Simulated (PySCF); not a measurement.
# Geometry relaxation of C$_{5}$H$_{4}$N (charge −1)

System: C$_{5}$H$_{4}$N, charge −1, SMILES C1=C[CH-]C=CN=1.
Method: PBE0-D3(BJ)/ma-def2-SVP geometry optimisation, gas phase (PySCF 2.14.0).

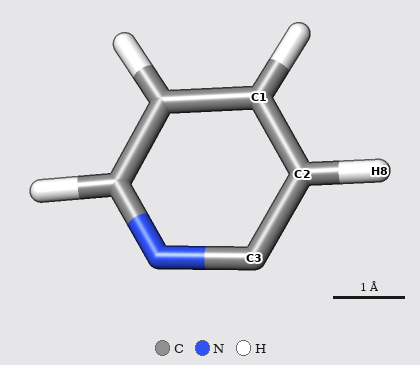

**Figure 1.** The structure as given in the input (stick view, seen at a tilt; atoms are numbered from 1 in the order of the input). Bond lengths as drawn: C–C 1.38 to 1.43 Å, C–H 1.09 to 1.10 Å and C–N 1.32 to 1.37 Å.

Input:
```
{"job": {"xc": "PBE0", "basis": "ma-def2-SVP", "d3": "d3bj", "grid": 1, "kind": "geom"}, "charge": -1, "multiplicity": 1}
C     -0.385938     1.121724     0.007439
C     -1.239282     0.055024    -0.174744
C     -0.819672    -1.313941    -0.207831
N      0.531906    -1.493021    -0.037976
C      1.348851    -0.475333     0.144792
C      0.968433     0.856523     0.178663
H     -0.745069     2.158100     0.020095
H     -2.308076     0.265203    -0.304859
H      2.413124    -0.728284     0.276473
H      1.694699     1.654974     0.332348
```

The first line tells a small driver script what to run in PySCF; the rest is the geometry in Å.

Hardware: 1 CPU thread, shared host.

Command:
```bash
OMP_NUM_THREADS=1 python <driver script> task.json out
```

What the program printed:
```
step   0  E = -247.16927674  max force = 0.014099
step   1  E = -247.16998603  max force = 0.001710
step   2  E = -247.16999287  max force = 0.000369
optimisation converged
```

Trajectory as extended XYZ (Å, eV, eV/Å), 3 frames, from step=0 to step=2:
```
10
Properties=species:S:1:pos:R:3:forces:R:3 step=0 energy=-6725.81860
C    -0.3859    1.1217    0.0074    0.1484   0.4532   0.0516
C    -1.2393    0.0550   -0.1747   -0.4473  -0.5301  -0.1020
C    -0.8197   -1.3139   -0.2078   -0.2326   0.0856  -0.0305
N     0.5319   -1.4930   -0.0380   -0.3241  -0.7250  -0.0789
C     1.3489   -0.4753    0.1448    0.6534   0.1554   0.0944
C     0.9684    0.8565    0.1787    0.1185   0.3513   0.0409
H    -0.7451    2.1581    0.0201   -0.0932   0.0974   0.0003
H    -2.3081    0.2652   -0.3049   -0.1076   0.0038  -0.0163
H     2.4131   -0.7283    0.2765    0.1195   0.0122   0.0155
H     1.6947    1.6550    0.3323    0.1650   0.0963   0.0248
10
Properties=species:S:1:pos:R:3:forces:R:3 step=1 energy=-6725.83790
C    -0.3884    1.1264    0.0099   -0.0619  -0.0216  -0.0135
C    -1.2481    0.0458   -0.1808    0.0227   0.0600   0.0212
C    -0.8238   -1.3177   -0.2088   -0.0196  -0.0402  -0.0068
N     0.5317   -1.5036   -0.0337    0.0650  -0.0077   0.0009
C     1.3619   -0.4746    0.1449   -0.0879  -0.0029  -0.0111
C     0.9730    0.8655    0.1792    0.0737   0.0248   0.0124
H    -0.7644    2.1599    0.0280   -0.0011   0.0093  -0.0022
H    -2.3190    0.2564   -0.3142   -0.0115  -0.0027  -0.0047
H     2.4288   -0.7226    0.2734    0.0279  -0.0199   0.0053
H     1.7088    1.6627    0.3328   -0.0073   0.0008  -0.0015
10
Properties=species:S:1:pos:R:3:forces:R:3 step=2 energy=-6725.83809
C    -0.3900    1.1263    0.0099    0.0021   0.0012   0.0039
C    -1.2480    0.0445   -0.1763    0.0006   0.0024  -0.0093
C    -0.8220   -1.3197   -0.2101    0.0039  -0.0016   0.0029
N     0.5350   -1.5036   -0.0384   -0.0044   0.0047   0.0043
C     1.3615   -0.4728    0.1439    0.0190  -0.0034  -0.0001
C     0.9735    0.8678    0.1789   -0.0147  -0.0063  -0.0038
H    -0.7670    2.1598    0.0250    0.0002  -0.0026   0.0018
H    -2.3201    0.2525   -0.3080    0.0031   0.0000   0.0022
H     2.4295   -0.7218    0.2741   -0.0120   0.0034  -0.0030
H     1.7080    1.6659    0.3310    0.0022   0.0023   0.0011
```

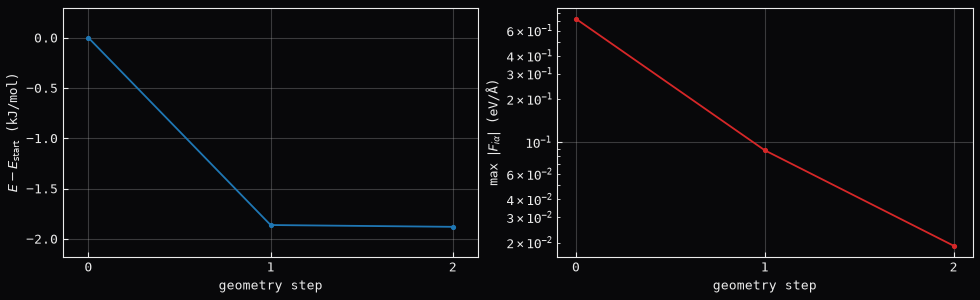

**Figure 2.** Progress of the relaxation, step by step (steps are counted from 0).

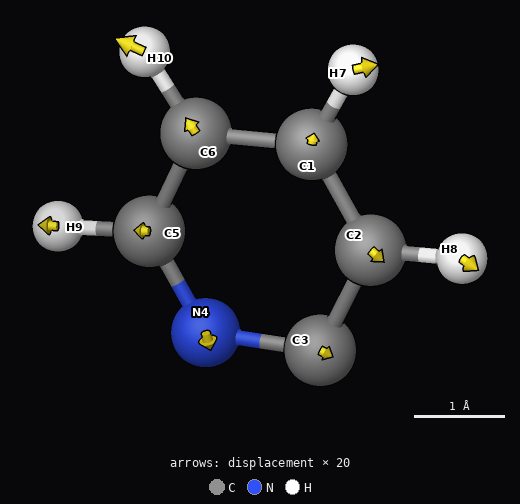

**Figure 3.** The starting structure with the displacements as yellow arrows, magnified 20 times (ball-and-stick view, seen at a tilt). The two geometries are laid on each other by the best rigid fit. Over 2 geometry steps the energy falls by 1.88 kJ/mol. Largest force component: 0.72 eV/Å at the start, 0.019 eV/Å at the end. H10 moves most after the best rigid fit: 0.019 Å. By element the largest moves are H 0.019 Å, N 0.013 Å, C 0.011 Å. Among the contacts that change: N4–C5 1.318 → 1.334 Å, C1–C2 1.378 → 1.393 Å, C1–C6 1.391 → 1.398 Å, C3–N4 1.374 → 1.380 Å. (Atoms are counted from 1 in the order of the input.)

Results in brief:

| quantity | value |
| --- | --- |
| outcome | converged |
| total energy | −247.169993 hartree |
| point group | Cs |
| wall time | 12 s |
| peak memory | 0.54 GiB |

Hardware used: one thread of AMD EPYC 7B13. The machine was shared with other jobs.
